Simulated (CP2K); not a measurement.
# GFN0-xTB run of C2H7AlOS (SMILES OCS[CH2][AlH2])

What is the energy difference between two shapes of C2H7AlOS at GFN0-xTB? 

Program for the calculation: CP2K 2026.2.

1 further run of the same task is left out (set aside as unsound or not needed).

## Step 1: The molecule

The species is C2H7AlOS (12 atoms), meant as a singlet with charge 0. SMILES: `OCS[CH2][AlH2]`. The shape comes from a force field and isn't a relaxed structure. This is one conformer, not always the lowest.

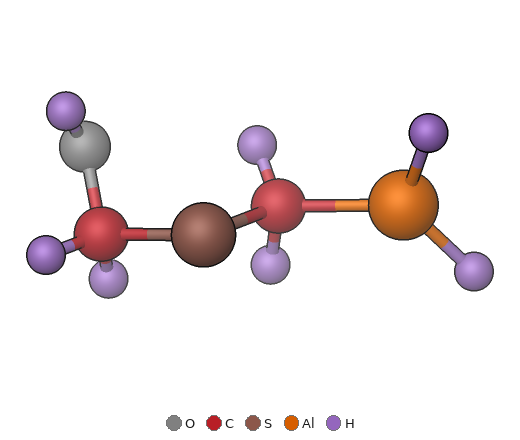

Viewed from a chosen angle; oxygen grey, carbon red, sulfur brown, aluminium orange, hydrogen purple.

## Step 2: The energy at GFN0-xTB

Input file mol.inp:

```
&FORCE_EVAL
  METHOD QUICKSTEP
  &DFT
    CHARGE 0
    MULTIPLICITY 1
    &QS
      METHOD XTB
      EPS_DEFAULT 1.0E-10
      &XTB
        GFN_TYPE 0
        CHECK_ATOMIC_CHARGES F
      &END XTB
    &END QS
    &POISSON
      PERIODIC NONE
      POISSON_SOLVER ANALYTIC
    &END POISSON
    # SCF settings
    &SCF
      SCF_GUESS ATOMIC
      EPS_SCF 1.0E-07
      MAX_SCF 150
      ADDED_MOS 8
      &DIAGONALIZATION
        ALGORITHM STANDARD
      &END DIAGONALIZATION
      &MIXING
        METHOD DIRECT_P_MIXING
        ALPHA 0.4
      &END MIXING
      &SMEAR ON
        METHOD FERMI_DIRAC
        ELECTRONIC_TEMPERATURE [K] 300
      &END SMEAR
    &END SCF
    # extra output
    &PRINT
      &MOMENTS
        PERIODIC F
        REFERENCE COM
        MAX_MOMENT 1
      &END MOMENTS
      &MO ON
        ENERGIES T
        OCCUPATION_NUMBERS T
        NDIGITS 6
        &EACH
          QS_SCF 0
        &END EACH
        ADD_LAST NUMERIC
      &END MO
      &HIRSHFELD OFF
      &END HIRSHFELD
    &END PRINT
  &END DFT
  # atoms, cell and kinds
  &SUBSYS
    # box in angstrom
    &CELL
      ABC [angstrom] 20.3 20.5 21.2
      PERIODIC NONE
    &END CELL
    &COORD
      O     -0.049700     1.972300     1.265700
      C     -1.010500     0.951900     1.331500
      S     -0.204900    -0.626200     0.952300
      C      0.196700    -0.245700    -0.796100
      Al     1.053600    -1.809000    -1.651700
      H      0.525900     1.922900     2.016100
      H     -1.805800     1.125600     0.614100
      H     -1.411400     0.922700     2.344600
      H      0.769900     0.659000    -0.851800
      H     -0.839300    -0.090900    -1.293500
      H      2.463500    -2.272200    -1.059900
      H      0.388900    -2.565600    -2.837300
    &END COORD
    &TOPOLOGY
      &CENTER_COORDINATES
      &END CENTER_COORDINATES
    &END TOPOLOGY
  &END SUBSYS
&END FORCE_EVAL
&GLOBAL
  PROJECT_NAME mol
  RUN_TYPE ENERGY
  PRINT_LEVEL MEDIUM
&END GLOBAL
```

Launch:

```sh
OMP_NUM_THREADS=1 cp2k.psmp -i mol.inp > mol.out 2>&1
```

Output:

```text
CP2K| version string:                                       CP2K version 2026.2
[...]
 GLOBAL| Method name                                                        CP2K
[...]
 GLOBAL| Run type                                                         ENERGY
[...]
                             - Atoms:                                         12
[...]
                             - Spherical basis functions:                     44
[...]
 Number of electrons:                                                         30
[...]
  Fermi energy:                                                -0.28706396932248
[...]
 TB_DIPOLE| Moment [Debye]         -0.11846707       0.04503170      -0.91322236
 TB_DIPOLE| Derivative [a.u.]       0.00000000       0.00000000       0.00000000
[...]
 ENERGY| Total FORCE_EVAL ( QS ) energy [hartree]            -15.981044327433921
[...]
```

It took 0.26 s on 1 thread of Arm Neoverse V1, shared host.

## Step 3: The distorted shape

Input file qs.inp:

```
&GLOBAL
  PROJECT_NAME qs
  RUN_TYPE ENERGY
  PRINT_LEVEL MEDIUM
&END GLOBAL

&FORCE_EVAL
  METHOD Quickstep
  &DFT
    CHARGE 0
    MULTIPLICITY 1
    &QS
      METHOD XTB
      EPS_DEFAULT 1.0E-10
      &XTB
        GFN_TYPE 0
        CHECK_ATOMIC_CHARGES F
      &END XTB
    &END QS
    &POISSON
      PERIODIC NONE
      POISSON_SOLVER ANALYTIC
    &END POISSON
    &SCF
      SCF_GUESS ATOMIC
      EPS_SCF 1.0E-07
      MAX_SCF 150
      ADDED_MOS 8
      &DIAGONALIZATION
        ALGORITHM STANDARD
      &END DIAGONALIZATION
      &MIXING
        METHOD DIRECT_P_MIXING
        ALPHA 0.4
      &END MIXING
      &SMEAR ON
        METHOD FERMI_DIRAC
        ELECTRONIC_TEMPERATURE [K] 300
      &END SMEAR
    &END SCF
    &PRINT
      &MOMENTS
        PERIODIC F
        REFERENCE COM
        MAX_MOMENT 1
      &END MOMENTS
      &MO ON
        ENERGIES T
        OCCUPATION_NUMBERS T
        NDIGITS 6
        &EACH
          QS_SCF 0
        &END EACH
        ADD_LAST NUMERIC
      &END MO
      &HIRSHFELD OFF
      &END HIRSHFELD
    &END PRINT
  &END DFT
  # atoms, cell and kinds
  &SUBSYS
    &CELL
      ABC [angstrom] 20.2 20.7 21
      PERIODIC NONE
    &END CELL
    &COORD
      O     -0.120542     2.091976     1.342959
      C     -1.181134     0.913654     1.376914
      S     -0.165828    -0.634486     1.032383
      C      0.332961    -0.264754    -0.759832
      Al     1.057942    -1.865292    -1.578436
      H      0.692407     1.967784     2.000508
      H     -1.647129     1.077577     0.445666
      H     -1.394422     0.882973     2.349361
      H      0.943736     0.691091    -0.972451
      H     -0.808790    -0.029211    -1.111504
      H      2.509880    -2.323804    -1.073964
      H      0.408313    -2.599690    -2.645159
    &END COORD
    &TOPOLOGY
      &CENTER_COORDINATES
      &END CENTER_COORDINATES
    &END TOPOLOGY
  &END SUBSYS
&END FORCE_EVAL
```

Launch:

```sh
OMP_NUM_THREADS=1 cp2k.psmp -i qs.inp -o qs.out
```

Output:

```text
CP2K| version string:                                       CP2K version 2026.2
[...]
 GLOBAL| Method name                                                        CP2K
[...]
 GLOBAL| Run type                                                         ENERGY
[...]
                             - Atoms:                                         12
[...]
                             - Spherical basis functions:                     44
[...]
 Number of electrons:                                                         30
[...]
  Fermi energy:                                                -0.28660985948276
[...]
 TB_DIPOLE| Moment [Debye]         -1.24106752      -1.10589816      -0.99198399
 TB_DIPOLE| Derivative [a.u.]       0.00000000       0.00000000       0.00000000
[...]
 ENERGY| Total FORCE_EVAL ( QS ) energy [hartree]            -15.925409660824540
[...]
```

Wall time 0.26 s (1 thread of Arm Neoverse V1, shared host).

## Step 4: Summary of results

Level: GFN0-xTB.

| quantity | value |
| --- | --- |
| first shape: total energy | -15.98104 Eh |
| first shape: dipole moment (from atomic charges alone) | 0.92 D |
| first shape: HOMO energy | -10.76 eV |
| first shape: LUMO energy | -6.92 eV |
| first shape: HOMO–LUMO gap | 3.85 eV |
| first shape: dispersion energy | -8.50 kJ/mol |
| distorted shape: total energy | -15.92541 Eh |
| distorted shape: dipole moment (from atomic charges alone) | 1.94 D |
| distorted shape: HOMO energy | -10.81 eV |
| distorted shape: LUMO energy | -6.90 eV |
| distorted shape: HOMO–LUMO gap | 3.91 eV |
| distorted shape: dispersion energy | -8.41 kJ/mol |
| energy change with the atoms displaced | 1.514 eV |

In words: With the atoms displaced the energy rises by 1.51 eV (146 kJ/mol). The first shape isn't relaxed at this level, so the change isn't measured from a minimum. The dipole (first shape) comes from point charges on the atoms alone, without atomic dipoles, so it is partial. The dipole (distorted shape) comes from point charges on the atoms alone, without atomic dipoles, so it is partial.
